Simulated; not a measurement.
# Be4GeN: one candidate of a structure search, part 2 of 2

The task: take a trial cell of Be4GeN to zero force and stress.

DFT PBE, scalar-relativistic, plane waves, PAW.

## 4. Final relaxation

The end of the coarse run is made exact in the group found at a tolerance of 0.06 Å and reduced to its primitive cell.

input.yaml reads:

```yaml
crystal:
  lattice:
    - [4.4191520048, 0.0, 0.0]
    - [0.0, 4.4191520048, 0.0]
    - [0.0, 0.0, 3.9559767787]
  atoms:
    - { symbol: Be, position: [0.5, 0.0, 0.0] }
    - { symbol: Be, position: [0.0, 0.5, 0.0] }
    - { symbol: Be, position: [0.5, 0.5, 0.5] }
    - { symbol: Be, position: [0.5, 0.5, 0.0] }
    - { symbol: Ge, position: [0.0, 0.0, 0.0] }
    - { symbol: "N", position: [0.0, 0.0, 0.5] }
basis:
  ecutwfc: 420
kpoints:
  mp_grid: { grid: [8, 8, 10] }
hamiltonian:
  xc: pbe
scf:
  occupations: { method: gaussian, width: 0.1 }
output:
  forces: true
  stress: true
  eigenvalues: true
  write_density: true
  write_potential: true
  elf: true
  volumetric_format: npy
relax:
  adjacent_minimum: "off"
  f_tol: 0.01
  max_steps: 80
  cell: { stress_tol: 0.05 }
```

Started as:

```console
dft run input.yaml --threads 1 --pin off --max-ram 2048MiB --backend cpu --events-out ev --progress --plain --runs-dir out
```

Log, cut to the lines that bear on the results:

```text
Warning: RAYON_NUM_THREADS=1 ignored (pool sized by the plan → 1); use --threads N
[...]
Pseudopotentials: kind: paw
Pseudopotential: Be, paw, valence charge 2, recommended cutoff 420 eV (normal), Be.paw
Pseudopotential: Ge, paw, valence charge 14, recommended cutoff 420 eV (normal), Ge.paw
Pseudopotential: N, paw, valence charge 5, recommended cutoff 420 eV (normal), N.paw
Functional definition: PBE
[...]
Crystal: 6 atoms, lattice volume = 77.256 Å³
[...]
  cell:  # Å, volume = 77.5099 Å³
    - [4.430952716026376, -4.995844320070725e-35, 0.0]
    - [-4.995844320070725e-35, 4.430952716026376, 0.0]
    - [0.0, 0.0, 3.947870129110093]
  atoms:
    - { symbol: Be, position: [0.5, 1.7733332089429053e-39, 0.0] }
    - { symbol: Be, position: [2.2166665111796005e-37, 0.5, 0.0] }
    - { symbol: Be, position: [0.5, 0.5, 0.5] }
    - { symbol: Be, position: [0.5, 0.5, 0.0] }
    - { symbol: Ge, position: [-1.4009332350655137e-37, 2.3053331716267951e-38, 0.0] }
    - { symbol: N, position: [1.0462665932767762e-37, -1.9506665298380572e-38, 0.5] }
```

Wall time 36 s (1 thread of Arm Neoverse V1, shared host); peak memory 0.42 GiB.

Relaxation path:

| step | energy from step 1 (eV/cell) | largest force component (eV/Å) | pressure (GPa) | volume (Å³) |
| --- | --- | --- | --- | --- |
| 1 | 0.0000 | 0.0000 | 0.14 | 77.26 |
| 2 | -0.0003 | 0.0000 | 0.03 | 77.42 |
| 3 | -0.0004 | 0.0000 | 0.02 | 77.51 |
| 4 | -0.0007 | 0.0000 | 0.02 | 77.51 |

Step 1 is the start. Step 4 repeats the geometry before it on a plane-wave basis chosen anew for that cell, so its energy need not be comparable with the rows above.

|  | before | after | change |
| --- | --- | --- | --- |
| a (Å) | 4.419 | 4.431 | +0.3 % |
| b (Å) | 4.419 | 4.431 | +0.3 % |
| c (Å) | 3.956 | 3.948 | -0.2 % |
| volume (Å³/atom) | 12.88 | 12.92 | +0.3 % |
| shortest distance (Å) | 1.978 | 1.974 | -0.2 % |
| space group (0.01 Å) | P4/mmm | P4/mmm | same |

Forces and stress were held to the start's 16 operations: a distortion of lower symmetry was not tested.

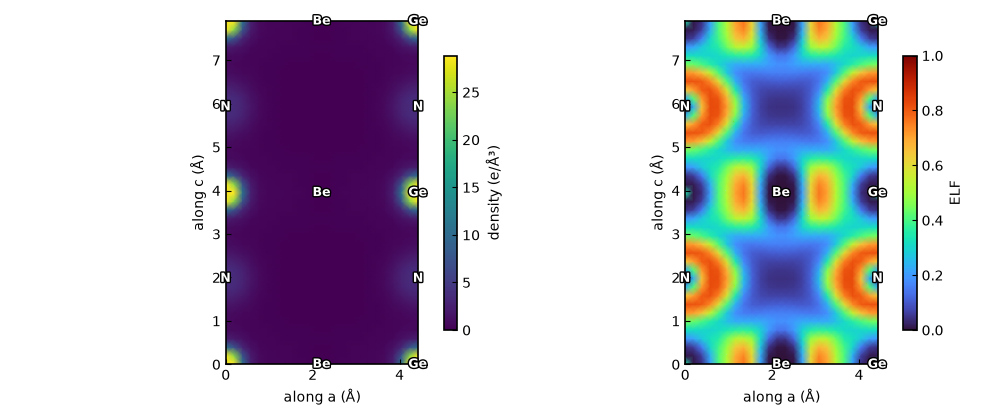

Density (left) and ELF (right) in a lattice plane of the grid's cell (edges 4.43 and 3.95 Å, at 0.000 of the third edge), which holds Be and Ge and N. Only atoms in the plane are labelled; the density scale stops at 28.86 e/Å³. Both are smooth fields of the valence electrons: close to the nuclei they are not physical.

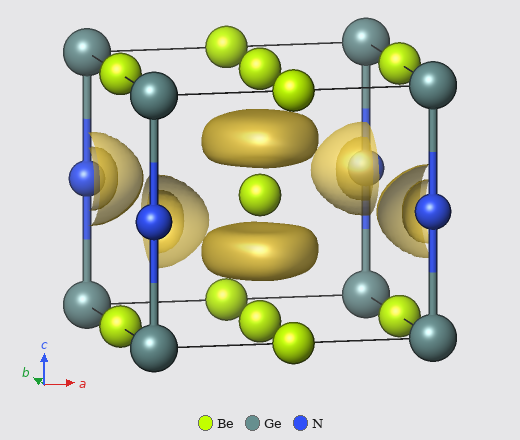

Surface of ELF = 0.77, drawn in one cell.

Maxima of ELF outside the ion cores: 0.93 on the Be–Be line, 0.8 Å from Be; 0.83 in the shell around N, 0.7 Å from N; 0.76 on the Be–Ge line, 0.9 Å from Be.

## 5. Variant: ecutwfc 25.7 Ry, occupations.width 0.3

input.yaml reads:

```yaml
crystal:
  lattice:
    - [4.430952716, 0.0, 0.0]
    - [0.0, 4.430952716, 0.0]
    - [0.0, 0.0, 3.9478701291]
  atoms:
    - { symbol: Be, position: [0.5, 0.0, 0.0] }
    - { symbol: Be, position: [0.0, 0.5, 0.0] }
    - { symbol: Be, position: [0.5, 0.5, 0.5] }
    - { symbol: Be, position: [0.5, 0.5, 0.0] }
    - { symbol: Ge, position: [0.0, 0.0, 0.0] }
    - { symbol: "N", position: [0.0, 0.0, 0.5] }
basis:
  ecutwfc: "25.7 Ry"
kpoints:
  mp_grid: { grid: [8, 8, 10] }
hamiltonian:
  xc: pbe
scf:
  occupations: { method: gaussian, width: 0.3 }
output:
  forces: true
  eigenvalues: true
  stress: true
```

Started as:

```console
dft run input.yaml --threads 1 --pin off --max-ram 2048MiB --backend cpu --events-out ev --progress --plain --runs-dir out
```

Log, cut to the lines that bear on the results:

```text
Warning: basis.ecutwfc = 349.6663132609458 eV is below the records' recommended 420 eV, and the density's cutoff is lower with it unless basis.ecutrho_ratio is high enough to keep the records' density cutoff: compare with a run at a higher cutoff
Warning: RAYON_NUM_THREADS=1 ignored (pool sized by the plan → 1); use --threads N
[...]
Pseudopotentials: kind: paw
Pseudopotential: Be, paw, valence charge 2, recommended cutoff 420 eV (normal), Be.paw
Pseudopotential: Ge, paw, valence charge 14, recommended cutoff 420 eV (normal), Ge.paw
[...]
  atom   4  Be     0.00000000    -0.00000000     0.00000000
  atom   5  Ge     0.00000000     0.00000000     0.00000000
  atom   6  N     -0.00000000     0.00000000     0.00000000
[...]
--- Stress (GPa, compression-positive) ---
        0.119079      -0.000000      -0.000000
       -0.000000       0.119079       0.000000
       -0.000000       0.000000       0.274589
  P = ⅓ Tr σ = 0.1709 GPa (1.709 kbar)
--- Band table (eV; the first three rows and the last of 90) ---
  k-point 0: bands = ["-19.0852", "-19.0454", "-19.0151", "-18.9427", "-18.9427", "-8.9762", "-1.8781", "0.1267", "0.8343", "0.8343", "2.5280", "4.9835", "5.4600", "5.4600", "5.6140", "7.3614", "7.3614", "10.8546", "10.9471", "11.8006"]
[...]
```

Run time: 7.2 s. Hardware: 1 thread of Arm Neoverse V1, shared host; peak memory 0.37 GiB.

```
    run     ending        energy change  pressure (GPa)  gap (eV)  force (eV/Å)  cycles   time
 step 4  converged                    0             0.0      0.00          0.00       -   36 s
variant  converged  +9.5 meV/atom (σ→0)             0.2      0.00          0.00       8  7.2 s
```

Changing the cutoff and smearing moves the energy by +9.5 meV/atom (σ→0 values). More than one kind of setting changed, and this run alone doesn't tell their shares apart. The log warns that the cutoff is under what these potentials recommend, so the shift holds truncation error. These settings are too coarse to quote as the system's properties.

## 6. Outcome

The summary covers parts 1 to 2. Changes of volume or cell count from the first structure of part 1.

```
                                                              quantity                                                                      value
                                symmetry at the end (tolerance 0.05 Å)                                               space group P4/mmm (No. 123)
                                                     conventional cell  a = 4.431 Å, b = 4.431 Å, c = 3.948 Å, α = 90.00°, β = 90.00°, γ = 90.00°
                                                                volume                                                              12.92 Å³/atom
energy over the elements (uncorrected; H, N, O, F and Cl as molecules)                                                              +1.31 eV/atom
                                                       gap on the mesh                                                               none (metal)
```

What this shows: The space group P4/mmm (No. 123) is kept, and the volume per atom grows by 24.0 % from the first guess. With a positive formation energy it can't be a ground state. No finished test with a distortion of lower symmetry is shown, so the end may be a saddle point. The final runs have no spin polarisation, so no magnetic state was tried and one may lie lower.
